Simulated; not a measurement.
# Two runs on GeH₃O₂F

System: GeH₃O₂F, SMILES [OH][GeH]([OH])[F].
Method of run 1: RKS PBE0-D4/def2-TZVPP.

The geometry comes from this level: PBE0-D4/def2-TZVP. Text and figures count atoms from 1; the logs count them from 0 in places.

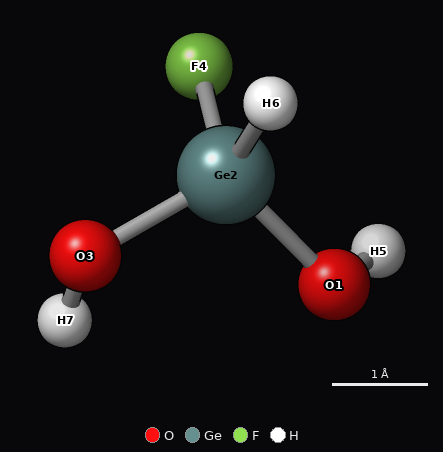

The structure as given in the input (ball-and-stick view, seen at a tilt; atoms are numbered from 1 in the order of the input). Sticks mark near contacts. Bond lengths as drawn: F–Ge 1.74 Å, Ge–H 1.52 Å, Ge–O 1.75 to 1.76 Å and H–O 0.96 Å.

The input, run 1:
```yaml
crystal:
  periodic: [false, false, false]
  atoms:
    - {symbol: O, position_ang: [-0.352859, 1.140346, -0.859305]}
    - {symbol: Ge, position_ang: [-0.107514, -0.026789, 0.432380]}
    - {symbol: O, position_ang: [1.518225, -0.656049, 0.307557]}
    - {symbol: F, position_ang: [-1.260287, -1.284458, 0.113190]}
    - {symbol: H, position_ang: [-1.209247, 1.041805, -1.283922]}
    - {symbol: H, position_ang: [-0.331411, 0.485846, 1.847486]}
    - {symbol: H, position_ang: [1.804393, -0.768701, -0.603087]}
basis:
  gaussian: {orbitals: def2-TZVPP}
hamiltonian: {xc: pbe0, dispersion: d4}
output: {orbitals: {seedname: orbitals}}
```

Hardware: 2 CPU threads, shared host.

Output (run 1):
```
Functional definition: PBE0
  parameter a = 0.25
  parameter kappa = 0.804
  parameter beta = 0.06672455060314922
  exchange = (1 - a)*pbe_x(kappa = kappa, mu = beta*pi^2/3) + a*exact_x
  correlation = pbe_c(beta = beta)
1036 factors; their error is unknown
mean field evaluation 1: about -63360.1059 eV, gradient 8.0e1 eV
mean field evaluation 2: about -63342.8413 eV, gradient 1.3e2 eV
mean field evaluation 4: about -63369.3711 eV, gradient 6.5e0 eV
mean field evaluation 8: about -63369.7159 eV, gradient 2.1e-1 eV
mean field evaluation 16: about -63369.7159 eV, gradient 1.5e-5 eV
mean field -63369.71590255 eV, -2328.7941058824 hartree, gradient 1.5e-5 eV, S^2 0.000000; 0 other end points of the search recorded, 0 dependent functions left out
reference -63369.71592589 eV, -2328.7941067404 hartree; 30, 30 occupied and 153, 153 virtual orbitals, 1036 factors
Total energy: -63369.80794273 eV, -2328.7974882969 hartree
```

The input of run 2 differs as follows (lines with − go, lines with + come):
```diff
-  gaussian: {orbitals: def2-TZVPP}
+  gaussian: {orbitals: def2-SVP}
```

Predict how the results change.

The total energy of run 2 is 368.4 kcal/mol higher, which measures the change of settings and not a stability. The HOMO goes from −9.41 to −9.18 eV. The LUMO goes from 0.09 to 0.48 eV. The basis functions go from 183 to 89.

Output (run 2):
```
Functional definition: PBE0
  parameter a = 0.25
  parameter kappa = 0.804
  parameter beta = 0.06672455060314922
  exchange = (1 - a)*pbe_x(kappa = kappa, mu = beta*pi^2/3) + a*exact_x
  correlation = pbe_c(beta = beta)
852 factors; integrals over basis functions are off by at most 1.3e-3 eV
mean field evaluation 1: about -63345.6029 eV, gradient 7.0e1 eV
mean field evaluation 2: about -63333.2242 eV, gradient 1.1e2 eV
mean field evaluation 4: about -63353.6098 eV, gradient 4.5e0 eV
mean field evaluation 8: about -63353.7412 eV, gradient 2.3e-1 eV
mean field evaluation 16: about -63353.7413 eV, gradient 2.0e-5 eV
mean field -63353.74125832 eV, -2328.2070485351 hartree, gradient 2.0e-5 eV, S^2 0.000000; 0 other end points of the search recorded, 0 dependent functions left out
reference -63353.74127991 eV, -2328.2070493284 hartree; 30, 30 occupied and 59, 59 virtual orbitals, 852 factors
Total energy: -63353.83329675 eV, -2328.2104308850 hartree
```

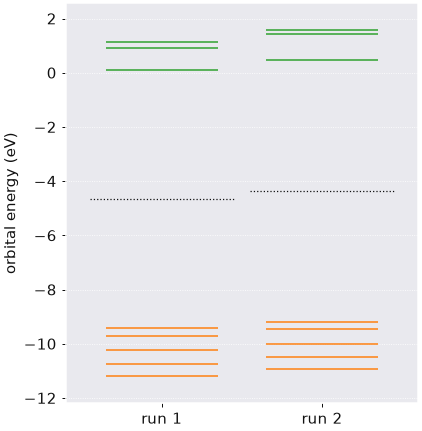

The five highest filled and three lowest empty orbital energies of the two runs; the dotted lines part filled from empty levels. The HOMO–LUMO gap is 9.50 eV in run 1 and 9.66 eV in run 2.

The two runs side by side:

| quantity | run 1 | run 2 |
| --- | --- | --- |
| outcome | converged | converged |
| total energy (hartree) | −2328.797488 | −2328.210431 |
| HOMO (eV) | −9.41 | −9.18 |
| LUMO (eV) | 0.09 | 0.48 |
| basis functions | 183 | 89 |
| wall time (shared host) | 2.1 s | 1.4 s |
